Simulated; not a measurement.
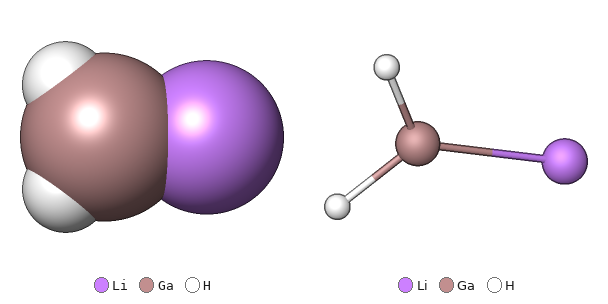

Both panels show the same species.

The geometry was computed by an optimisation with PBE0-D4/def2-TZVP. No frequency run is at hand to confirm it as a minimum.

Description:

Formula GaH₂Li. Its SMILES string is `[Li][GaH2]`. The point group is C2v. All atoms lie on one plane. Coordination: 1 Ga trigonal planar.

Timing: the PBE0-D4/def2-TZVP relaxation behind this (4 atoms in its input) took 4.7 s of wall time on 2 threads of Arm Neoverse V2. The host was shared with other jobs. The program was a development build.
